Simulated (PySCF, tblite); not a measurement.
# SiAsH₅: metal-cation adducts, NMR shifts, part 3 of 4

tblite 0.8.0 and PySCF 2.14.0. Atoms count from 0. Earlier steps stand in the parts before.

## Step 19: Optimising the geometry at PBE0-D3(BJ)/def2-SVP

This step treats AsH5NaSi+, `[SiH3][AsH2].[Na+]`.

Job settings and geometry (Å):

```
{"job": {"xc": "PBE0", "basis": "def2-SVP", "d3": "d3bj", "grid": 1, "kind": "geom"}, "charge": 1, "multiplicity": 1}
Si    -0.950081     0.102821    -0.016190
As     1.249697     0.081455    -0.872875
H     -1.659175    -0.916347    -0.805607
H     -1.425365     1.469285    -0.283755
H     -0.873012    -0.219156     1.415321
H      1.609636    -1.203695    -0.199019
H      1.823105     0.839634     0.281483
Na     3.282103     0.311095    -2.806072
```

Output:

```text
step   0  E = -2689.55196424  max force = 0.010888
step   1  E = -2689.55490873  max force = 0.007338
step   2  E = -2689.55649994  max force = 0.002791
step   3  E = -2689.55439822  max force = 0.008275
step   4  E = -2689.55643385  max force = 0.003242
step   5  E = -2689.55654077  max force = 0.002592
step   6  E = -2689.55661098  max force = 0.001925
step   7  E = -2689.55658481  max force = 0.000658
step   8  E = -2689.55658700  max force = 0.000251
step   9  E = -2689.55658956  max force = 0.000167
optimisation converged
```

Wall time 28 s (1 thread of Arm Neoverse V1, shared host).

Along the way: (the energy doesn't fall at every step)

```csv
step,energy from step 0 (eV),largest force component (eV/Å)
0,0.0000,0.5599
1,-0.0801,0.3773
2,-0.1234,0.1435
3,-0.0662,0.4255
4,-0.1216,0.1667
5,-0.1245,0.1333
6,-0.1264,0.0990
7,-0.1257,0.0338
8,-0.1258,0.0129
9,-0.1259,0.0086
```

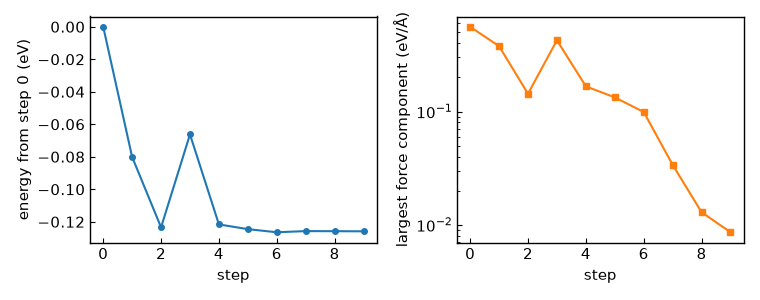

Energy and largest force along the relaxation.

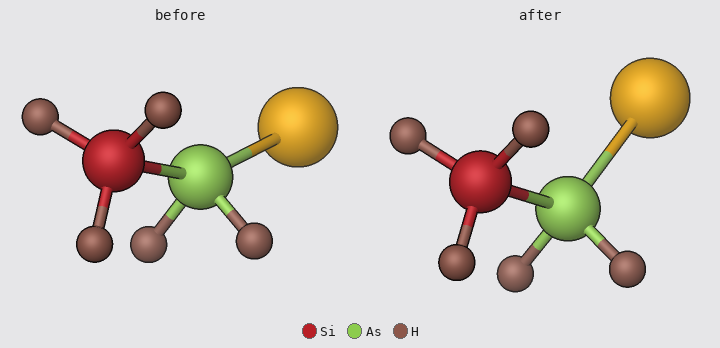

Before and after, at one scale.

Distances of close pairs at the start and the end, largest changes first:

```csv
bond,before (Å),after (Å),change (Å)
As1–Na7,2.814,2.905,+0.091
As1–H5,1.495,1.513,+0.018
Si0–As1,2.361,2.379,+0.018
As1–H6,1.495,1.513,+0.018
Si0–H4,1.469,1.486,+0.016
Si0–H3,1.471,1.487,+0.016
Si0–H2,1.471,1.487,+0.016
```

The next job starts from the end point, and lists it.

```csv
at the end point,value
point group (found at 0.08 Å tolerance),Cs
"rotational constants (GHz, main isotopes)","10.338, 1.584, 1.417"
```

## Step 20: Harmonic vibrations (AsH5NaSi+): PBE0-D3(BJ)/def2-SVP

Job settings and geometry (Å):

```
{"job": {"xc": "PBE0", "basis": "def2-SVP", "d3": "d3bj", "grid": 2, "kind": "hessian"}, "charge": 1, "multiplicity": 1}
Si    -0.880644     0.079559     0.011501
As     1.391960     0.027112    -0.689938
H     -1.574120    -0.938845    -0.821644
H     -1.355285     1.456352    -0.291180
H     -0.930438    -0.237087     1.462056
H      1.784057    -1.308070    -0.095295
H      1.993447     0.873187     0.411300
Na     2.626999     0.511307    -3.274828
```

Output:

```text
coarse grid: 32216 points
cycle   1  E = -2689.5504426583  dE = -7.197e-01  |g| = 1.815e-01  |ddm| = 2.357e+00
cycle   2  E = -2689.5551863378  dE = -4.744e-03  |g| = 1.159e-01  |ddm| = 3.105e-01
cycle   3  E = -2689.5565340672  dE = -1.348e-03  |g| = 1.810e-02  |ddm| = 8.605e-02
cycle   4  E = -2689.5565840569  dE = -4.999e-05  |g| = 4.313e-03  |ddm| = 2.401e-02
cycle   5  E = -2689.5565892011  dE = -5.144e-06  |g| = 9.008e-04  |ddm| = 7.923e-03
final grid: 63176 points
cycle   6  E = -2689.5566231037  dE = -1.058e-07  |g| = 9.464e-04  |ddm| = 2.977e-03
cycle   7  E = -2689.5566231066  dE = -2.922e-09  |g| = 1.080e-03  |ddm| = 2.713e-03
cycle   8  E = -2689.5566233945  dE = -2.878e-07  |g| = 7.849e-05  |ddm| = 1.286e-03
cycle   9  E = -2689.5566233962  dE = -1.761e-09  |g| = 4.300e-06  |ddm| = 9.520e-05
cycle  10  E = -2689.5566233962  dE = -5.457e-12  |g| = 1.642e-06  |ddm| = 8.737e-06
converged SCF energy = -2689.5566233962

mode    cm-1
  1      52.3
  2      84.7
  3     165.5
  4     194.3
  5     358.4
  6     468.5
  7     482.5
  8     671.2
  9     729.2
 10     861.4
 11     921.3
 12     921.8
 13     977.4
 14    2258.4
 15    2273.9
 16    2279.5
 17    2290.3
 18    2291.7
ZPE 109.353  H(298)-E 129.897  G(298)-E 26.590 kJ/mol  S 346.50 J/(mol K)
```

It took 70 s on 1 thread of Arm Neoverse V1, shared host; peak memory 1.4 GiB.

Zero-point energy 109.35 kJ/mol (xTB gave 99.56).

## Step 21: Single point (AsH₅NaSi+): wB97X-D3(BJ)/def2-TZVP

Geometry: PBE0-D3(BJ)/def2-SVP.

The job, as its differences from that of step 20:

```diff
@@ -1,2 +1,2 @@
-{"job": {"xc": "PBE0", "basis": "def2-SVP", "d3": "d3bj", "grid": 2, "kind": "hessian"}, "charge": 1, "multiplicity": 1}
+{"job": {"kind": "sp", "xc": "wB97X", "basis": "def2-TZVP", "d3": "d3bj", "grid": 2}, "charge": 1, "multiplicity": 1}
 Si    -0.880644     0.079559     0.011501
```

Output:

```text
coarse grid: 32216 points
cycle   1  E = -2690.4580970647  dE = -7.815e-01  |g| = 4.190e-01  |ddm| = 2.020e+00
cycle   2  E = -2690.4778326069  dE = -1.974e-02  |g| = 3.358e-01  |ddm| = 3.934e-01
cycle   3  E = -2690.4863650592  dE = -8.532e-03  |g| = 3.275e-02  |ddm| = 1.533e-01
cycle   4  E = -2690.4867780858  dE = -4.130e-04  |g| = 1.263e-02  |ddm| = 4.850e-02
cycle   5  E = -2690.4868259314  dE = -4.785e-05  |g| = 1.863e-03  |ddm| = 1.383e-02
cycle   6  E = -2690.4868286249  dE = -2.694e-06  |g| = 4.607e-04  |ddm| = 4.164e-03
final grid: 63176 points
cycle   7  E = -2690.4868725914  dE = -2.108e-07  |g| = 2.430e-04  |ddm| = 1.341e-03
cycle   8  E = -2690.4868726141  dE = -2.268e-08  |g| = 1.775e-04  |ddm| = 4.063e-04
cycle   9  E = -2690.4868726182  dE = -4.065e-09  |g| = 4.140e-05  |ddm| = 1.075e-04
converged SCF energy = -2690.4868726182
```

Run time: 4.6 s. Hardware: 1 thread of Arm Neoverse V1, shared host; peak memory 0.6 GiB.

## Step 22: Metal-cation adducts: wB97X-D3(BJ)/def2-TZVP

This step combines the energies above: geometries from PBE0-D3(BJ)/def2-SVP, zero-point and thermal terms from PBE0-D3(BJ)/def2-SVP.

Job settings and geometry (Å):

```
{"job": {"kind": "mc", "partners": ["Ag+", "K+", "Na+"], "geom": {"xc": "PBE0", "basis": "def2-SVP", "d3": "d3bj", "grid": 1}, "hess": 1, "level": {"xc": "wB97X", "basis": "def2-TZVP", "d3": "d3bj"}}, "charge": 0, "multiplicity": 1}
Si    -0.855210     0.103066    -0.059502
As     1.427776     0.003061    -0.696258
H     -1.614890    -0.886067    -0.882138
H     -1.363412     1.474509    -0.364258
H     -1.083172    -0.190538     1.387594
H      1.634254    -1.315265     0.043507
H      1.859676     0.820732     0.517245
```

Output (the driver's rows laid out field by field):

```text
metal-cation adducts, wB97X-D3(BJ)/def2-TZVP // PBE0-D3(BJ)/def2-SVP

row 1
  formula                 AgAsH5Si
  charge                  1
  multiplicity            1
  smiles                  [SiH3][AsH2].[Ag+]
  kept                    yes
  pieces                  1
  point_group             Cs
  partner                 Ag+
  start_atom              1
  bound_to                1 As 2.492
  nearest                 1 As 2.492
  parent_bonds_kept       yes
  electronic              223.55
  enthalpy                219.94
  free_energy             188.25

row 2
  formula                 AsH5KSi
  charge                  1
  multiplicity            1
  smiles                  [SiH3][AsH2].[K+]
  kept                    yes
  pieces                  1
  point_group             Cs
  partner                 K+
  start_atom              1
  bound_to                1 As 3.371
  nearest                 1 As 3.371
  parent_bonds_kept       yes
  electronic              64.34
  enthalpy                62.0
  free_energy             35.03

row 3
  formula                 AsH5NaSi
  charge                  1
  multiplicity            1
  smiles                  [SiH3][AsH2].[Na+]
  kept                    yes
  pieces                  1
  point_group             Cs
  partner                 Na+
  start_atom              1
  bound_to                1 As 2.905
  nearest                 1 As 2.905
  parent_bonds_kept       yes
  electronic              98.5
  enthalpy                95.74
  free_energy             67.55
  partner_charge          0.877
```

Run time: 7.8 min. Hardware: 1 thread of Arm Neoverse V1, shared host.

Some single points behind these values are not shown above.

Energy given off on binding (kJ/mol, gas phase, 298 K for the thermal columns):

```csv
partner,nearest atom,electronic,enthalpy,free energy
Ag+,"As1, 2.49 Å",223.6,219.9,188.2
K+,"As1, 3.37 Å",64.3,62.0,35.0
Na+,"As1, 2.90 Å",98.5,95.7,67.5
```

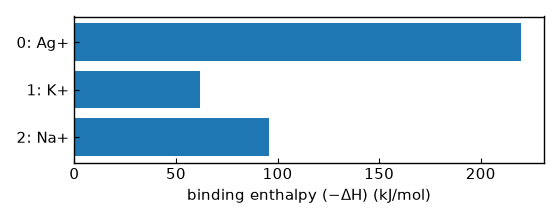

Energy given off on binding, as enthalpies.

## Step 23: NMR shifts: GIAO PBE0/pcSseg-1

Job settings and geometry (Å):

```
{"job": {"kind": "nmr", "xc": "PBE0", "basis": "pcSseg-1", "pop": false}, "charge": 0, "multiplicity": 1}
Si    -0.855210     0.103066    -0.059502
As     1.427776     0.003061    -0.696258
H     -1.614890    -0.886067    -0.882138
H     -1.363412     1.474509    -0.364258
H     -1.083172    -0.190538     1.387594
H      1.634254    -1.315265     0.043507
H      1.859676     0.820732     0.517245
```

With the program's defaults for keys left out, this is: GIAO PBE0/pcSseg-1 NMR shielding, non-relativistic, gas phase.

Output:

```text
coarse grid: 26104 points
cycle   1  E = -2527.7034226640  dE = -1.038e+00  |g| = 6.614e-01  |ddm| = 2.316e+00
cycle   2  E = -2527.7091639164  dE = -5.741e-03  |g| = 4.317e-01  |ddm| = 3.045e-01
cycle   3  E = -2527.7186868085  dE = -9.523e-03  |g| = 7.326e-02  |ddm| = 2.125e-01
cycle   4  E = -2527.7190957592  dE = -4.090e-04  |g| = 1.328e-02  |ddm| = 7.573e-02
cycle   5  E = -2527.7191457503  dE = -4.999e-05  |g| = 1.489e-03  |ddm| = 2.265e-02
cycle   6  E = -2527.7191466227  dE = -8.724e-07  |g| = 4.208e-04  |ddm| = 2.784e-03
final grid: 51864 points
cycle   7  E = -2527.7191388582  dE = -2.555e-08  |g| = 3.803e-04  |ddm| = 1.320e-03
cycle   8  E = -2527.7191388640  dE = -5.813e-09  |g| = 3.747e-04  |ddm| = 1.011e-03
cycle   9  E = -2527.7191389050  dE = -4.102e-08  |g| = 1.743e-05  |ddm| = 4.674e-04
cycle  10  E = -2527.7191389051  dE = -9.913e-11  |g| = 1.727e-06  |ddm| = 2.865e-05
converged SCF energy = -2527.7191389051

GIAO shielding tensors (ppm)
atom      isotropic    diamagn.    paramagn.     s11        s22        s33       span
  0 Si     429.766     878.693    -448.927    404.537    424.263    460.498     55.962
  1 As    1973.910    2877.801    -903.891   1856.038   1913.136   2152.556    296.517
  2 H       27.252      28.010      -0.758     23.694     24.981     33.080      9.386
  3 H       27.252      28.013      -0.761     23.687     24.985     33.083      9.396
  4 H       26.956      28.239      -1.284     22.921     24.858     33.088     10.168
  5 H       29.382      28.921       0.461     22.457     23.914     41.776     19.319
  6 H       29.384      28.924       0.460     22.458     23.914     41.779     19.321
```

It took 3.2 s on 1 thread of Arm Neoverse V1, shared host.

Shifts follow as δ = σ(reference) − σ, with reference shieldings (ppm) from runs at the same level and on the same kind of geometry: 1H TMS 31.27, 29Si TMS 352.0, 75As AsH3 1910. The references are single molecules in the gas phase. Shifts against hydride references such as AlH4− lie on their own scale. Atoms listed in one row are averaged.

```csv
atoms,environment,σ (ppm),δ (ppm)
"H2, H3, H4",hydrogen on a silicon bonded to As,27.15,4.11
"H5, H6",hydrogen on an arsenic bonded to Si,29.38,1.88
Si0,"silicon bonded to As, 3 H",429.8,-77.8
As1,"arsenic bonded to Si, 2 H",1974,-63
```

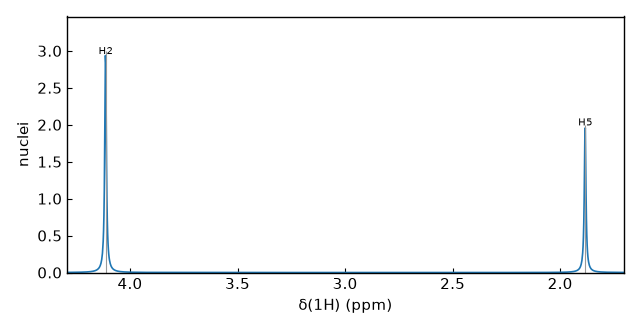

1H lines at the computed shifts, without couplings. Lines are broadened to a width of 0.01 ppm (Lorentzian).

## Step 24: NMR shifts (AsH₅KSi+): GIAO PBE0/pcSseg-1

Job settings and geometry (Å):

```
{"job": {"kind": "nmr", "xc": "PBE0", "basis": "pcSseg-1", "pop": false}, "charge": 1, "multiplicity": 1}
Si    -0.880286     0.079970    -0.003424
As     1.395869     0.037310    -0.694540
H     -1.581650    -0.931346    -0.841069
H     -1.372923     1.453842    -0.297305
H     -0.967475    -0.242117     1.445660
H      1.742085    -1.294069    -0.055391
H      1.937760     0.869659     0.452038
K      2.995984     0.546999    -3.616994
```

Method: GIAO PBE0/pcSseg-1 NMR shielding, non-relativistic, gas phase.

Output:

```text
coarse grid: 33344 points
cycle   1  E = -3127.2325803103  dE = -8.811e-01  |g| = 6.767e-01  |ddm| = 2.523e+00
cycle   2  E = -3127.2386647429  dE = -6.084e-03  |g| = 4.604e-01  |ddm| = 3.664e-01
cycle   3  E = -3127.2498137555  dE = -1.115e-02  |g| = 8.355e-02  |ddm| = 2.577e-01
cycle   4  E = -3127.2504320988  dE = -6.183e-04  |g| = 1.349e-02  |ddm| = 8.022e-02
cycle   5  E = -3127.2504782105  dE = -4.611e-05  |g| = 1.615e-03  |ddm| = 1.957e-02
cycle   6  E = -3127.2504790868  dE = -8.763e-07  |g| = 5.196e-04  |ddm| = 2.726e-03
final grid: 64544 points
cycle   7  E = -3127.2503623792  dE = -1.318e-07  |g| = 4.613e-04  |ddm| = 1.621e-03
cycle   8  E = -3127.2503623875  dE = -8.225e-09  |g| = 4.342e-04  |ddm| = 1.013e-03
cycle   9  E = -3127.2503624488  dE = -6.138e-08  |g| = 3.136e-05  |ddm| = 5.043e-04
cycle  10  E = -3127.2503624490  dE = -1.828e-10  |g| = 1.023e-05  |ddm| = 4.211e-05
converged SCF energy = -3127.2503624490

GIAO shielding tensors (ppm)
atom      isotropic    diamagn.    paramagn.     s11        s22        s33       span
  0 Si     426.500     878.221    -451.721    409.219    424.240    446.041     36.822
  1 As    1950.504    2879.743    -929.239   1833.151   1909.684   2108.678    275.527
  2 H       26.881      27.396      -0.515     22.926     24.901     32.815      9.889
  3 H       26.878      27.388      -0.510     22.920     24.900     32.813      9.893
  4 H       26.457      27.406      -0.949     22.104     24.374     32.893     10.789
  5 H       28.612      28.886      -0.275     21.527     22.763     41.545     20.017
  6 H       28.596      28.868      -0.272     21.493     22.745     41.549     20.056
  7 K     1278.275    1325.570     -47.295   1252.409   1254.456   1327.961     75.552
```

Run time: 7.5 s. Hardware: 1 thread of Arm Neoverse V1, shared host; peak memory 0.65 GiB.

The references, computed at this level on geometries of the same kind, shield at (ppm): 1H TMS 31.27, 29Si TMS 352.0, 75As AsH3 1910. Their shielding less the atom's gives the shift. The references are single molecules in the gas phase. Shifts against hydride references such as AlH4− lie on their own scale. Atoms listed in one row are averaged.

```csv
atoms,environment,σ (ppm),δ (ppm)
"H2, H3, H4",hydrogen on a silicon bonded to As,26.74,4.53
"H5, H6","hydrogen on an arsenic bonded to K, Si",28.60,2.66
Si0,"silicon bonded to As, 3 H",426.5,-74.5
As1,"arsenic bonded to K, Si, 2 H",1951,-40
K7,K bonded to As,1278,–
```

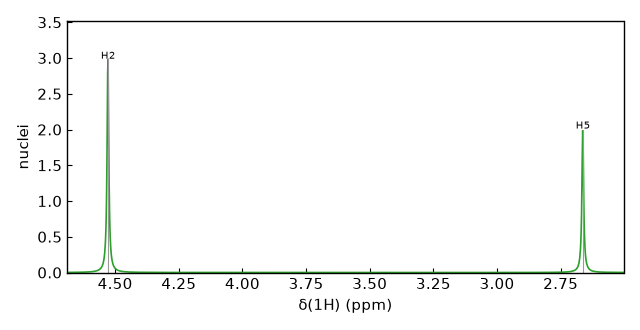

1H lines at the computed shifts, without couplings. Lines are broadened to a width of 0.01 ppm (Lorentzian).

## Step 25: NMR shifts (AsH₅NaSi+): GIAO PBE0/pcSseg-1

Job settings and geometry (Å):

```
{"job": {"kind": "nmr", "xc": "PBE0", "basis": "pcSseg-1", "pop": false}, "charge": 1, "multiplicity": 1}
Si    -0.880644     0.079559     0.011501
As     1.391960     0.027112    -0.689938
H     -1.574120    -0.938845    -0.821644
H     -1.355285     1.456352    -0.291180
H     -0.930438    -0.237087     1.462056
H      1.784057    -1.308070    -0.095295
H      1.993447     0.873187     0.411300
Na     2.626999     0.511307    -3.274828
```

Level: GIAO PBE0/pcSseg-1 NMR shielding, non-relativistic, gas phase.

Output:

```text
coarse grid: 32216 points
cycle   1  E = -2689.7093002029  dE = -8.061e-01  |g| = 6.808e-01  |ddm| = 2.440e+00
cycle   2  E = -2689.7148960190  dE = -5.596e-03  |g| = 4.758e-01  |ddm| = 4.059e-01
cycle   3  E = -2689.7272911475  dE = -1.240e-02  |g| = 8.569e-02  |ddm| = 2.757e-01
cycle   4  E = -2689.7279780213  dE = -6.869e-04  |g| = 1.373e-02  |ddm| = 8.085e-02
cycle   5  E = -2689.7280223076  dE = -4.429e-05  |g| = 1.203e-03  |ddm| = 1.825e-02
cycle   6  E = -2689.7280227296  dE = -4.221e-07  |g| = 4.448e-04  |ddm| = 2.272e-03
final grid: 63176 points
cycle   7  E = -2689.7280604330  dE = -5.991e-08  |g| = 4.062e-04  |ddm| = 1.497e-03
cycle   8  E = -2689.7280604436  dE = -1.056e-08  |g| = 3.806e-04  |ddm| = 9.837e-04
cycle   9  E = -2689.7280604946  dE = -5.101e-08  |g| = 1.592e-05  |ddm| = 4.697e-04
cycle  10  E = -2689.7280604947  dE = -7.094e-11  |g| = 4.705e-06  |ddm| = 2.462e-05
converged SCF energy = -2689.7280604947

GIAO shielding tensors (ppm)
atom      isotropic    diamagn.    paramagn.     s11        s22        s33       span
  0 Si     425.956     878.215    -452.259    411.462    424.036    442.371     30.910
  1 As    1933.449    2880.736    -947.287   1814.073   1901.549   2084.726    270.653
  2 H       26.790      27.310      -0.520     22.816     24.789     32.764      9.948
  3 H       26.792      27.309      -0.517     22.809     24.801     32.767      9.959
  4 H       26.367      27.321      -0.953     22.025     24.361     32.716     10.692
  5 H       28.308      28.933      -0.625     21.164     22.289     41.472     20.308
  6 H       28.304      28.932      -0.627     21.162     22.281     41.470     20.308
  7 Na     591.890     625.395     -33.506    572.805    574.639    628.225     55.420
```

Wall time 5.2 s (1 thread of Arm Neoverse V1, shared host); peak memory 0.7 GiB.

Shifts follow as δ = σ(reference) − σ, with reference shieldings (ppm) from runs at the same level and on the same kind of geometry: 1H TMS 31.27, 29Si TMS 352.0, 75As AsH3 1910. The references are single molecules in the gas phase. Shifts against hydride references such as AlH4− lie on their own scale. Atoms listed in one row are averaged.

```csv
atoms,environment,σ (ppm),δ (ppm)
"H2, H3, H4",hydrogen on a silicon bonded to As,26.65,4.62
"H5, H6","hydrogen on an arsenic bonded to Na, Si",28.31,2.96
Si0,"silicon bonded to As, 3 H",426.0,-74.0
As1,"arsenic bonded to Na, Si, 2 H",1933,-23
Na7,Na bonded to As,592,–
```

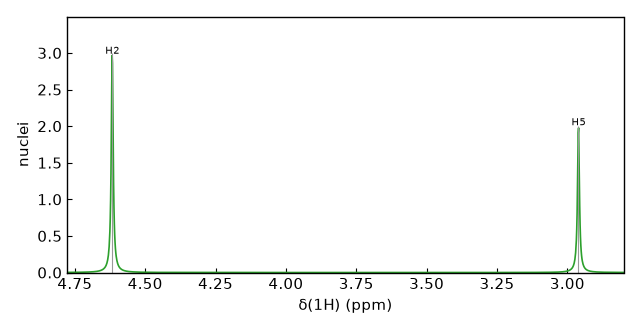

1H lines at the computed shifts, without couplings. Lines are broadened to a width of 0.01 ppm (Lorentzian).

## Step 26: Spectra of the species

Job settings and geometry (Å):

```
{"job": {"kind": "mc", "partners": ["Ag+", "K+", "Na+"], "geom": {"xc": "PBE0", "basis": "def2-SVP", "d3": "d3bj", "grid": 1}, "hess": 1, "level": {"xc": "wB97X", "basis": "def2-TZVP", "d3": "d3bj"}, "spectra": true}, "charge": 0, "multiplicity": 1}
Si    -0.855210     0.103066    -0.059502
As     1.427776     0.003061    -0.696258
H     -1.614890    -0.886067    -0.882138
H     -1.363412     1.474509    -0.364258
H     -1.083172    -0.190538     1.387594
H      1.634254    -1.315265     0.043507
H      1.859676     0.820732     0.517245
```

Output:

```text
nmr [SiH3][AsH2] +0: GIAO PBE0/pcSseg-1 NMR shielding, non-relativistic, gas phase
nmr [SiH3][AsH2].[K+] +1: GIAO PBE0/pcSseg-1 NMR shielding, non-relativistic, gas phase
nmr [SiH3][AsH2].[Na+] +1: GIAO PBE0/pcSseg-1 NMR shielding, non-relativistic, gas phase
```

Run time: 16 s. Hardware: 1 thread of Arm Neoverse V1, shared host; peak memory 0.7 GiB.

This step only lists the spectra that were run on the species above.

## Step 27: Single point (SiAsH₅): wB97X-D3(BJ)/def2-TZVPD

Geometry: PBE0-D3(BJ)/def2-SVP.

Job settings and geometry (Å):

```
{"job": {"kind": "sp", "xc": "wB97X", "basis": "def2-TZVPD", "d3": "d3bj", "grid": 2}, "charge": 0, "multiplicity": 1}
Si    -0.855210     0.103066    -0.059502
As     1.427776     0.003061    -0.696258
H     -1.614890    -0.886067    -0.882138
H     -1.363412     1.474509    -0.364258
H     -1.083172    -0.190538     1.387594
H      1.634254    -1.315265     0.043507
H      1.859676     0.820732     0.517245
```

Output:

```text
coarse grid: 26104 points
cycle   1  E = -2528.3356056066  dE = -1.018e+00  |g| = 3.794e-01  |ddm| = 1.988e+00
cycle   2  E = -2528.3492547006  dE = -1.365e-02  |g| = 2.848e-01  |ddm| = 3.517e-01
cycle   3  E = -2528.3550052630  dE = -5.751e-03  |g| = 2.764e-02  |ddm| = 1.497e-01
cycle   4  E = -2528.3552862733  dE = -2.810e-04  |g| = 1.220e-02  |ddm| = 4.682e-02
cycle   5  E = -2528.3553334609  dE = -4.719e-05  |g| = 1.699e-03  |ddm| = 1.735e-02
cycle   6  E = -2528.3553359907  dE = -2.530e-06  |g| = 5.255e-04  |ddm| = 4.948e-03
final grid: 51864 points
cycle   7  E = -2528.3553439383  dE = -2.510e-07  |g| = 2.461e-04  |ddm| = 1.419e-03
cycle   8  E = -2528.3553439806  dE = -4.228e-08  |g| = 1.658e-04  |ddm| = 5.683e-04
cycle   9  E = -2528.3553439878  dE = -7.243e-09  |g| = 5.981e-05  |ddm| = 1.740e-04
converged SCF energy = -2528.3553439878
```

It took 3.4 s on 1 thread of Arm Neoverse V1, shared host; peak memory 0.56 GiB.

## Step 28: Single point (AgAsH5Si+): wB97X-D3(BJ)/def2-TZVPD

Geometry: PBE0-D3(BJ)/def2-SVP.

Job settings and geometry (Å):

```
{"job": {"kind": "sp", "xc": "wB97X", "basis": "def2-TZVPD", "d3": "d3bj", "grid": 2}, "charge": 1, "multiplicity": 1}
Si    -0.921762     0.129259    -0.139288
As     1.430900    -0.025646    -0.498579
H     -1.488607    -0.886468    -1.062195
H     -1.251138     1.524392    -0.526025
H     -1.141127    -0.169037     1.297782
H      1.830021    -1.374976     0.036314
H      2.058652     0.866176     0.538899
Ag     2.420741     0.367596    -2.752023
```

Output:

```text
coarse grid: 34312 points
cycle   1  E = -2673.3867212790  dE = -9.809e+00  |g| = 3.143e+00  |ddm| = 7.096e+00
cycle   2  E = -2638.5103686141  dE =  3.488e+01  |g| = 6.983e+00  |ddm| = 9.916e+00
cycle   3  E = -2672.0753079030  dE = -3.356e+01  |g| = 2.663e+00  |ddm| = 1.056e+01
cycle   4  E = -2674.7501944644  dE = -2.675e+00  |g| = 1.361e+00  |ddm| = 4.066e+00
cycle   5  E = -2675.1603522601  dE = -4.102e-01  |g| = 2.101e-01  |ddm| = 2.660e+00
cycle   6  E = -2675.1770140761  dE = -1.666e-02  |g| = 9.731e-02  |ddm| = 3.486e-01
cycle   7  E = -2675.1797929201  dE = -2.779e-03  |g| = 4.745e-02  |ddm| = 1.376e-01
cycle   8  E = -2675.1805165397  dE = -7.236e-04  |g| = 1.287e-02  |ddm| = 7.771e-02
cycle   9  E = -2675.1806561550  dE = -1.396e-04  |g| = 5.111e-03  |ddm| = 3.855e-02
cycle  10  E = -2675.1806755426  dE = -1.939e-05  |g| = 1.454e-03  |ddm| = 1.455e-02
cycle  11  E = -2675.1806772628  dE = -1.720e-06  |g| = 5.213e-04  |ddm| = 3.846e-03
final grid: 66304 points
cycle  12  E = -2675.1807186407  dE = -3.210e-07  |g| = 2.825e-04  |ddm| = 1.470e-03
cycle  13  E = -2675.1807187176  dE = -7.687e-08  |g| = 1.551e-04  |ddm| = 6.935e-04
cycle  14  E = -2675.1807187373  dE = -1.972e-08  |g| = 8.072e-05  |ddm| = 2.847e-04
cycle  15  E = -2675.1807187491  dE = -1.176e-08  |g| = 1.241e-05  |ddm| = 4.443e-04
cycle  16  E = -2675.1807187492  dE = -1.055e-10  |g| = 8.058e-06  |ddm| = 3.354e-05
converged SCF energy = -2675.1807187492
```

Wall time 11 s (1 thread of Arm Neoverse V1, shared host); peak memory 0.75 GiB.

(Continued in part 4 of 4.)
